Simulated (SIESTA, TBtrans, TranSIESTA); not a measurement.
## Transport through 11 atomic layers of AlAs(001), As-terminated, between Pd(100) leads (relaxed at zero bias, lead layers held)

Aim: how much does the transmission of 11 atomic layers of AlAs(001), As-terminated, between Pd(100) leads (relaxed at zero bias, lead layers held) hang on the level of theory, and what does each level cost? The current runs along the third cell vector; the first and last atoms are layers of the leads.

Calculated with SIESTA 5.4.2, TranSIESTA 5.4.2 and TBtrans 5.4.2; PBE, numerical atomic orbitals (DZP), PseudoDojo norm-conserving files converted to PSML; other levels are named step by step, in the first sound run; inputs show where later runs differ.

In doubt: a PseudoDojo file used here is known to give poor structures and forces, which bears on pressures, cells, forces and phonons.

### 1. Starting point

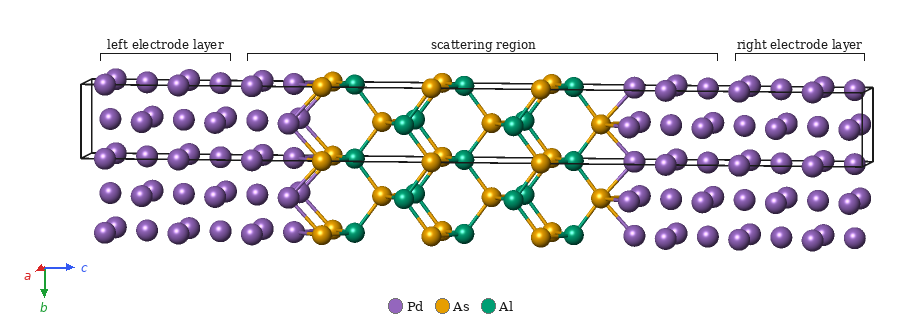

The starting structure, seen from the side, with the c axis across the page (palladium purple, arsenic orange, aluminium teal). 1×2×1 cells are drawn. Some periodic images of atoms are drawn too.

The cell holds 37 atoms: 26 Pd, 6 As and 5 Al. Its edges and angles: a = 3.940 Å, b = 3.940 Å, c = 41.895 Å, α = 90.0°, β = 90.0°, γ = 90.0°. Regions: left electrode layer, 8 atoms (8 Pd); scattering region, 21 atoms (10 Pd, 6 As and 5 Al); right electrode layer, 8 atoms (8 Pd). The structure's axis is c.

### 2. Relaxation with the leads held

The cell was put together by a script, and a conductance hangs on how the channel binds, so the channel relaxes first, in a cell of fixed length. The input lists the atoms that are held; the electrode layers are among them, since they must match the electrode run.

RELAX.fdf

```
SystemLabel RELAX
NumberOfAtoms 37
NumberOfSpecies 3
%block ChemicalSpeciesLabel
  1 46 Pd
  2 33 As
  3 13 Al
%endblock ChemicalSpeciesLabel
LatticeConstant 1.0 Ang
%block LatticeVectors
  3.940000 0.000000 0.000000
  0.000000 3.940000 0.000000
  0.000000 0.000000 41.895242
%endblock LatticeVectors
AtomicCoordinatesFormat Ang
%block AtomicCoordinatesAndAtomicSpecies
  0.000000 0.000000 0.985000 1
  1.970000 1.970000 0.985000 1
  1.970000 0.000000 2.955000 1
  0.000000 1.970000 2.955000 1
  0.000000 0.000000 4.925000 1
  1.970000 1.970000 4.925000 1
  1.970000 0.000000 6.895000 1
  0.000000 1.970000 6.895000 1
  0.000000 0.000000 8.865000 1
  1.970000 1.970000 8.865000 1
  1.970000 0.000000 10.835000 1
  0.000000 1.970000 10.835000 1
  0.000000 0.000000 12.622372 2
  1.970000 0.000000 14.090422 3
  1.970000 1.970000 15.558472 2
  0.000000 1.970000 17.026521 3
  0.000000 0.000000 18.494571 2
  1.970000 0.000000 19.962621 3
  1.970000 1.970000 21.430670 2
  0.000000 1.970000 22.898720 3
  0.000000 0.000000 24.366770 2
  1.970000 0.000000 25.834819 3
  1.970000 1.970000 27.302869 2
  1.970000 0.000000 29.090242 1
  0.000000 1.970000 29.090242 1
  0.000000 0.000000 31.060242 1
  1.970000 1.970000 31.060242 1
  1.970000 0.000000 33.030242 1
  0.000000 1.970000 33.030242 1
  0.000000 0.000000 35.000242 1
  1.970000 1.970000 35.000242 1
  1.970000 0.000000 36.970242 1
  0.000000 1.970000 36.970242 1
  0.000000 0.000000 38.940242 1
  1.970000 1.970000 38.940242 1
  1.970000 0.000000 40.910242 1
  0.000000 1.970000 40.910242 1
%endblock AtomicCoordinatesAndAtomicSpecies
XC.Functional GGA
XC.Authors PBE
PAO.BasisSize DZP
PAO.EnergyShift 0.01 Ry
PAO.SplitNorm 0.15
Mesh.Cutoff 250 Ry
ElectronicTemperature 800 K
Spin non-polarized
MaxSCFIterations 70
SCF.MustConverge true
SCF.DM.Tolerance 0.001
SCF.H.Tolerance 0.01 eV
SCF.Mixer.Method Pulay
SCF.Mixer.Weight 0.05
SCF.Mixer.History 10
WriteMullikenPop 1
%block kgrid.MonkhorstPack
  5 0 0 0.0
  0 5 0 0.0
  0 0 1 0.0
%endblock kgrid.MonkhorstPack
Diag.ParallelOverK true
MD.TypeOfRun Broyden
MD.Steps 16
MD.MaxForceTol 0.08 eV/Ang
MD.MaxDispl 0.15 Ang
Geometry.Must.Converge false
WriteForces true
WriteMDXmol true
%block Geometry.Constraints
  atom [1 -- 8]
  atom [30 -- 37]
%endblock Geometry.Constraints
```

Launch:

```sh
> OMP_NUM_THREADS=1 mpirun -n 4 siesta RELAX.fdf > relax.out
```

Log:

```text
[set-up: chosen lines alone; mixer, timer, moment and ruler lines and repeats of a warning are left out throughout]
                           *  WELCOME TO SIESTA  *
reinit: Reading from file RELAX.fdf
reinit: System Label: RELAX
Semicore shell(s) with  8 electrons included in the valence for Pd
Semicore shell(s) with 10 electrons included in the valence for As
%block PAO.Basis                 # Define Basis set
# WARNING: This information might be incomplete!
Pd                    5                    # Species label, number of l-shells
 n=4   0   1                         # n, l, Nzeta
   2.568
   1.000
 n=5   0   2                         # n, l, Nzeta
   7.504      5.540
   1.000      1.000
 n=4   1   1                         # n, l, Nzeta
   2.914
   1.000
 n=5   1   1                         # n, l, Nzeta
   7.504
   1.000
 n=4   2   2                         # n, l, Nzeta
   4.908      3.224
   1.000      1.000
As                    4                    # Species label, number of l-shells
 n=4   0   2                         # n, l, Nzeta
   4.878      3.442
   1.000      1.000
 n=4   1   2                         # n, l, Nzeta
   6.330      4.543
   1.000      1.000
 n=3   2   1                         # n, l, Nzeta
   2.547
   1.000
 n=4   2   1                         # n, l, Nzeta
   6.330
   1.000
Al                    2                    # Species label, number of l-shells
 n=3   0   2                         # n, l, Nzeta
   6.130      4.449
   1.000      1.000
 n=3   1   2 P   1                   # n, l, Nzeta, Polarization, NzetaPol
   7.969      5.883
   1.000      1.000
%endblock PAO.Basis
siesta: System type = bulk
initatomlists: Number of atoms, orbitals, and projectors:     37   667   666
redata: Spin configuration                          = none
redata: Mesh Cutoff                                 =   250.0000 Ry
redata: Max. number of SCF Iter                     =       70
Total number of electrons:   573.000000
siesta: k-grid: Number of k-points = 13
  [ 1 -- 8 ]
  [ 30 -- 37 ]
                        Begin Broyden opt. move =      0
Attempting to read DM from file... Failed...
InitMesh: MESH = 40 x 40 x 400 = 640000
InitMesh: Mesh cutoff (required, used) =   250.000   251.937 Ry
[...]
iscf     Eharris(eV)        E_KS(eV)     FreeEng(eV)     dDmax    Ef(eV) dHmax(eV)
   scf:    1  -113117.361363  -113380.697412  -113381.453266  1.326576 -4.787977 59.294205
   scf:    2   -80829.873455  -103112.230602  -103112.821588  0.649277 -3.124060818.698862
   scf:    3  -111620.824492  -113335.269511  -113336.021776  0.650870 -4.591293 75.566485
   scf:    4  -113419.052472  -113452.567264  -113453.402890  0.122607 -4.709957 10.324051
   scf:    5  -113450.587206  -113454.890762  -113455.719489  0.028877 -4.715943 12.560303
   scf:    6  -113445.864740  -113453.044631  -113453.873117  0.013320 -4.715968 16.944971
   scf:    7  -113459.321166  -113457.792891  -113458.628160  0.029104 -4.717488  7.423235
   scf:    8  -113460.551014  -113459.546033  -113460.390261  0.032438 -4.733067  3.604902
   scf:    9  -113459.773349  -113459.931689  -113460.777475  0.013337 -4.741806  2.862474
   scf:   10  -113461.480747  -113460.998293  -113461.849740  0.046166 -4.804004  1.398683
   scf:   11  -113461.105759  -113461.136922  -113461.990288  0.024695 -4.868607  1.867989
   scf:   12  -113461.191410  -113461.193037  -113462.044929  0.003987 -4.884290  0.789713
[... 88 or more further cycles, with the geometry moves between them ...]
   scf:    2    23564.132440   -67831.529335   -67832.151785  1.757920 -2.236235**********
   scf:    3  -114675.852631  -113452.385267  -113453.211800  1.756291 -4.871068 21.110833
   scf:    4  -113451.003179  -113457.012642  -113457.843611  0.020631 -4.862126 15.041057
   scf:    5  -113460.482933  -113461.401060  -113462.231963  0.015864 -4.862950  2.492273
   scf:    6  -113461.442826  -113461.503643  -113462.334078  0.004210 -4.863389  0.787433
   scf:    7  -113461.508672  -113461.513755  -113462.343874  0.001492 -4.863767  0.322834
   scf:    8  -113461.514605  -113461.515486  -113462.345828  0.000629 -4.863820  0.192176
   scf:    9  -113461.513296  -113461.515118  -113462.345602  0.000388 -4.864050  0.291744
   scf:   10  -113461.516591  -113461.516005  -113462.346504  0.000193 -4.864397  0.163461
   scf:   11  -113461.516624  -113461.516362  -113462.346801  0.000156 -4.864858  0.082817
   scf:   12  -113461.516584  -113461.516494  -113462.346897  0.000075 -4.865184  0.032004
   scf:   13  -113461.516598  -113461.516554  -113462.346917  0.000082 -4.865448  0.003035
SCF Convergence by DM+H criterion
max |DM_out - DM_in|         :     0.0000824593
max |H_out - H_in|      (eV) :     0.0030347865
SCF cycle converged after 13 iterations
[...]
siesta: E_KS(eV) =          -113461.5166
[...]
Max    0.079130    constrained
[...]
outcoor: Relaxed atomic coordinates (Ang):
[...]
siesta: Final energy (eV):
siesta:  Band Struct. =  -17944.421252
siesta:       Kinetic =   44683.148384
siesta:       Hartree =  317725.335028
siesta:         Edftu =       0.000000
siesta:       Eso     =       0.000000
siesta:    Ext. field =       0.000000
siesta:         Exch. =  -17922.179415
siesta:         Corr. =   -1065.933439
siesta:     Bulk bias =       0.000000
siesta:   Exch.-corr. =  -18988.112855
siesta:  Ion-electron = -682939.130514
siesta:       Ion-ion =  226057.243403
siesta:       Ekinion =       0.000000
siesta: D3 dispersion =       0.000000
siesta:         Total = -113461.516554
siesta:         Fermi =      -4.865448
[...]
WARNING: BASIS_ENTHALPY and BASIS_HARRIS_ENTHALPY files are deprecated. They will be removed in future releases.
[...]
Job completed
Job completed
```

Wall time 11 min (4 MPI ranks of Arm Neoverse V2, shared host); peak memory 1.5 GiB.

Relaxation path:

```tsv
step	energy less that of the first step (eV)
1	0.0000
2	-0.1108
3	-0.2777
4	-0.2805
5	-0.2923
```

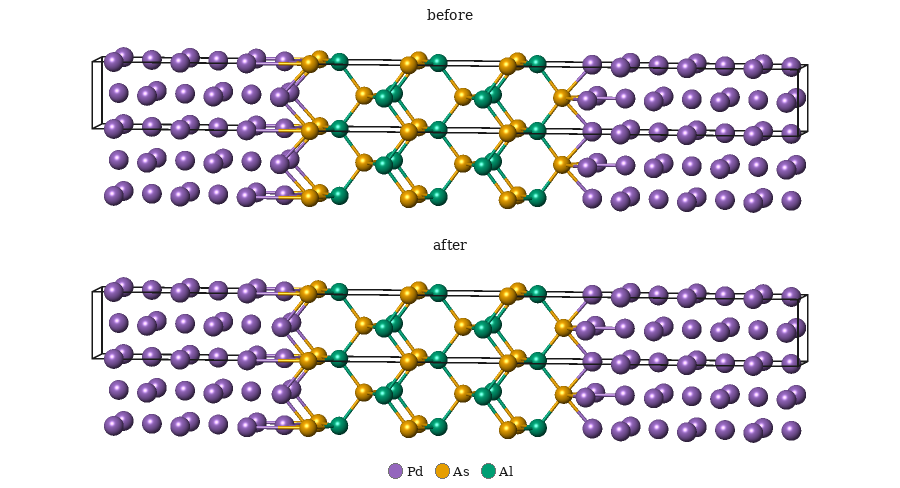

Before and after, at one scale.

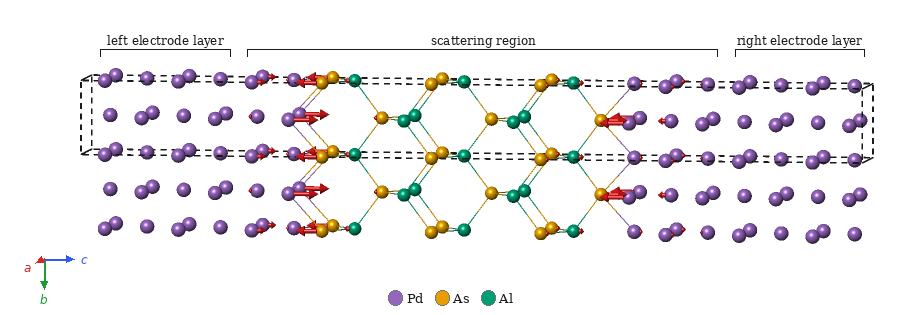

Displacements in the relaxation, exaggerated; the longest in the cell stands for 0.11 Å. 1×2×1 cells are drawn. Some periodic images of atoms are drawn too.

The atoms that moved most (Å):

```tsv
atom	dx	dy	dz	length
Pd12	0.000	0.000	0.107	0.107
Pd25	0.000	0.000	-0.106	0.106
As23	0.000	0.000	0.095	0.095
As13	0.000	0.000	-0.094	0.094
Pd9	0.000	0.000	0.034	0.034
Pd27	0.000	0.000	-0.034	0.034
Al22	0.000	0.000	0.023	0.023
Al14	0.000	0.000	-0.022	0.022
```

Final coordinates:

```xyz
37
Lattice="3.9400 0.0000 0.0000 0.0000 3.9400 0.0000 0.0000 0.0000 41.8952" Properties=species:S:1:pos:R:3 pbc="T T T"
Pd    0.0000    0.0000    0.9850
Pd    1.9700    1.9700    0.9850
Pd    1.9700    0.0000    2.9550
Pd    0.0000    1.9700    2.9550
Pd    0.0000    0.0000    4.9250
Pd    1.9700    1.9700    4.9250
Pd    1.9700    0.0000    6.8950
Pd    0.0000    1.9700    6.8950
Pd    0.0000    0.0000    8.8993
Pd    1.9700    1.9700    8.8509
Pd    1.9700    0.0000   10.8256
Pd    0.0000    1.9700   10.9423
As    0.0000    0.0000   12.5288
Al    1.9700    0.0000   14.0681
As    1.9700    1.9700   15.5447
Al    0.0000    1.9700   17.0242
As    0.0000    0.0000   18.4947
Al    1.9700    0.0000   19.9628
As    1.9700    1.9700   21.4313
Al    0.0000    1.9700   22.9013
As    0.0000    0.0000   24.3810
Al    1.9700    0.0000   25.8573
As    1.9700    1.9700   27.3978
Pd    1.9700    0.0000   29.1017
Pd    0.0000    1.9700   28.9840
Pd    0.0000    0.0000   31.0757
Pd    1.9700    1.9700   31.0267
Pd    1.9700    0.0000   33.0217
Pd    0.0000    1.9700   33.0360
Pd    0.0000    0.0000   35.0002
Pd    1.9700    1.9700   35.0002
Pd    1.9700    0.0000   36.9702
Pd    0.0000    1.9700   36.9702
Pd    0.0000    0.0000   38.9402
Pd    1.9700    1.9700   38.9402
Pd    1.9700    0.0000   40.9102
Pd    0.0000    1.9700   40.9102
```

This step gave:

```
free energy                            : -113462.3469 eV
Fermi energy                           : -4.865 eV
orbitals                               : 667
largest force component on a free atom : 0.07913 eV/Å
geometry steps                         : 6
```

The path lists 5 of the run's 6 geometries; the energy of the last one is missing from the table. From the first geometry to the last the energy changes by -0.293 eV.

### 3. Bulk run of the lead

This step: PBE, numerical atomic orbitals (DZP), PseudoDojo norm-conserving files converted to PSML; periodic bulk run (SIESTA 5.4.2).

System of this step: principal layer of the lead. It takes space group Fm-3m (No. 225, cubic). The conventional cell has a = 3.940 Å, b = 3.940 Å, c = 3.940 Å, α = 90.00°, β = 90.00°, γ = 90.00°. Nearest to Pd lie 12 Pd at 2.79 Å.

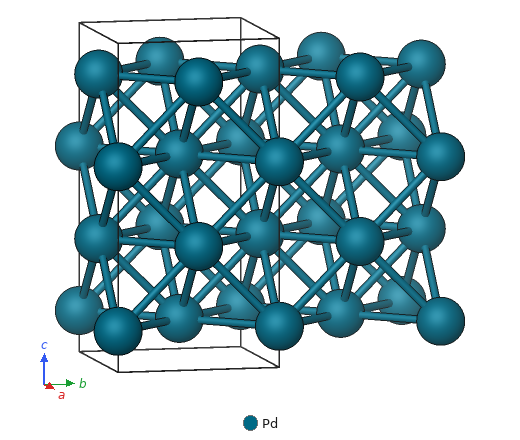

The cell of this step (palladium blue). 1×2×1 cells are drawn. Some periodic images of atoms are drawn too.

First the electrode alone: a periodic run of one principal layer, saved for the self-energies. Its Fermi level is the reference for all that follows.

ELEC.fdf

```
SystemLabel ELEC
NumberOfAtoms 8
NumberOfSpecies 3
%block ChemicalSpeciesLabel
  1 46 Pd
  2 33 As
  3 13 Al
%endblock ChemicalSpeciesLabel
LatticeConstant 1.0 Ang
%block LatticeVectors
  3.940000 0.000000 0.000000
  0.000000 3.940000 0.000000
  0.000000 0.000000 7.880000
%endblock LatticeVectors
AtomicCoordinatesFormat Ang
%block AtomicCoordinatesAndAtomicSpecies
  0.000000 0.000000 0.985000 1
  1.970000 1.970000 0.985000 1
  1.970000 0.000000 2.955000 1
  0.000000 1.970000 2.955000 1
  0.000000 0.000000 4.925000 1
  1.970000 1.970000 4.925000 1
  1.970000 0.000000 6.895000 1
  0.000000 1.970000 6.895000 1
%endblock AtomicCoordinatesAndAtomicSpecies
XC.Functional GGA
XC.Authors PBE
PAO.BasisSize DZP
PAO.EnergyShift 0.01 Ry
PAO.SplitNorm 0.15
Mesh.Cutoff 300 Ry
ElectronicTemperature 300 K
Spin non-polarized
MaxSCFIterations 200
SCF.MustConverge true
SCF.DM.Tolerance 0.0001
SCF.H.Tolerance 0.001 eV
SCF.Mixer.Method Pulay
SCF.Mixer.Weight 0.05
SCF.Mixer.History 10
WriteMullikenPop 1
%block kgrid.MonkhorstPack
  8 0 0 0.0
  0 8 0 0.0
  0 0 12 0.0
%endblock kgrid.MonkhorstPack
Diag.ParallelOverK true
TS.HS.Save true
TS.DE.Save true
```

Launch:

```sh
> OMP_NUM_THREADS=1 mpirun -n 4 siesta ELEC.fdf > dzp.lead.out
```

Log:

```text
[set-up: chosen lines alone; mixer, timer, moment and ruler lines and repeats of a warning are left out throughout]
                           *  WELCOME TO SIESTA  *
reinit: Reading from file ELEC.fdf
reinit: System Label: ELEC
Semicore shell(s) with  8 electrons included in the valence for Pd
Semicore shell(s) with 10 electrons included in the valence for As
%block PAO.Basis                 # Define Basis set
# WARNING: This information might be incomplete!
Pd                    5                    # Species label, number of l-shells
 n=4   0   1                         # n, l, Nzeta
   2.568
   1.000
 n=5   0   2                         # n, l, Nzeta
   7.504      5.540
   1.000      1.000
 n=4   1   1                         # n, l, Nzeta
   2.914
   1.000
 n=5   1   1                         # n, l, Nzeta
   7.504
   1.000
 n=4   2   2                         # n, l, Nzeta
   4.908      3.224
   1.000      1.000
As                    4                    # Species label, number of l-shells
 n=4   0   2                         # n, l, Nzeta
   4.878      3.442
   1.000      1.000
 n=4   1   2                         # n, l, Nzeta
   6.330      4.543
   1.000      1.000
 n=3   2   1                         # n, l, Nzeta
   2.547
   1.000
 n=4   2   1                         # n, l, Nzeta
   6.330
   1.000
Al                    2                    # Species label, number of l-shells
 n=3   0   2                         # n, l, Nzeta
   6.130      4.449
   1.000      1.000
 n=3   1   2 P   1                   # n, l, Nzeta, Polarization, NzetaPol
   7.969      5.883
   1.000      1.000
%endblock PAO.Basis
siesta: System type = bulk
initatomlists: Number of atoms, orbitals, and projectors:      8   152   144
redata: Spin configuration                          = none
redata: Mesh Cutoff                                 =   300.0000 Ry
redata: Max. number of SCF Iter                     =      200
Total number of electrons:   144.000000
siesta: k-grid: Number of k-points = 424
Attempting to read DM from file... Failed...
InitMesh: MESH = 48 x 48 x 90 = 207360
InitMesh: Mesh cutoff (required, used) =   300.000   360.524 Ry
[...]
iscf     Eharris(eV)        E_KS(eV)     FreeEng(eV)     dDmax    Ef(eV) dHmax(eV)
   scf:    1   -29450.066745   -29485.292289   -29485.331885  0.466571 -4.824968  2.659064
   scf:    2   -29486.029108   -29485.668582   -29485.708199  0.018758 -4.911695  2.321378
   scf:    3   -29487.309479   -29486.851105   -29486.894308  0.125806 -5.512921  0.027051
   scf:    4   -29486.844147   -29486.848242   -29486.892102  0.005801 -5.543916  0.088212
   scf:    5   -29486.850481   -29486.850116   -29486.894755  0.006351 -5.534620  0.002425
   scf:    6   -29486.848281   -29486.849373   -29486.894194  0.002843 -5.549142  0.050518
   scf:    7   -29486.850560   -29486.850156   -29486.894755  0.002949 -5.534422  0.003205
   scf:    8   -29486.850127   -29486.850142   -29486.894756  0.000171 -5.535401  0.000379
mix: Pulay -- inversion failed, > SVD [rank/size] 4 / 7
   scf:    9   -29486.850152   -29486.850147   -29486.894757  0.000037 -5.535517  0.000171
SCF Convergence by DM+H criterion
max |DM_out - DM_in|         :     0.0000367670
max |H_out - H_in|      (eV) :     0.0001705809
SCF cycle converged after 9 iterations
[...]
siesta: E_KS(eV) =           -29486.8501
[...]
Max    0.006461    constrained
[...]
siesta: Final energy (eV):
siesta:  Band Struct. =   -4726.571936
siesta:       Kinetic =    9874.526635
siesta:       Hartree =    5747.681278
siesta:         Edftu =       0.000000
siesta:       Eso     =       0.000000
siesta:    Ext. field =       0.000000
siesta:         Exch. =   -4340.853594
siesta:         Corr. =    -261.008606
siesta:     Bulk bias =       0.000000
siesta:   Exch.-corr. =   -4601.862201
siesta:  Ion-electron =  -22291.705460
siesta:       Ion-ion =  -18215.490399
siesta:       Ekinion =       0.000000
siesta: D3 dispersion =       0.000000
siesta:         Total =  -29486.850147
siesta:         Fermi =      -5.535517
[...]
WARNING: BASIS_ENTHALPY and BASIS_HARRIS_ENTHALPY files are deprecated. They will be removed in future releases.
[...]
Mulliken Atomic Populations:
Atom #   charge [q] valence [e]  Species
     1     0.000000   18.000000  Pd
     2     0.000000   18.000000  Pd
     3     0.000000   18.000000  Pd
     4     0.000000   18.000000  Pd
     5    -0.000000   18.000000  Pd
     6    -0.000000   18.000000  Pd
     7    -0.000000   18.000000  Pd
     8    -0.000000   18.000000  Pd
--------------------
 Total    -0.000000
[...]
Job completed
Job completed
```

The job ended after 26 s (4 MPI ranks; peak memory 0.89 GiB).

This step gave:

| Property | Result |
| --- | --- |
| free energy | -29486.8948 eV |
| Fermi energy | -5.536 eV |
| orbitals | 152 |
| largest coupling past the next principal layer | 0 eV |

SIESTA lists orbital radii in bohr. The longest on the lead's atoms, 7.50 bohr, is 3.97 Å, so two such orbitals overlap up to 7.94 Å; the nearest atoms of layers two apart are 10.05 Å apart. The projectors of the pseudopotentials let the Hamiltonian reach a little farther than the overlap.

The open system couples each principal layer to its neighbours alone. The stored Hamiltonian has no element past the next layer.

(Part 1 of 4 ends here.)

[Logs are printed without paths, hosts, clocks, repeated set-up lines and the standing remarks that a program may print on its own settings, such as how far it seeks lower states.]

[Hosts, paths, dates, database ids (printed as entryN), source tags and the programs' standing remarks are cut or masked in the printed files.]

[The hand estimate by Mott's formula is printed only where it lies within 25 % of the full integral.]
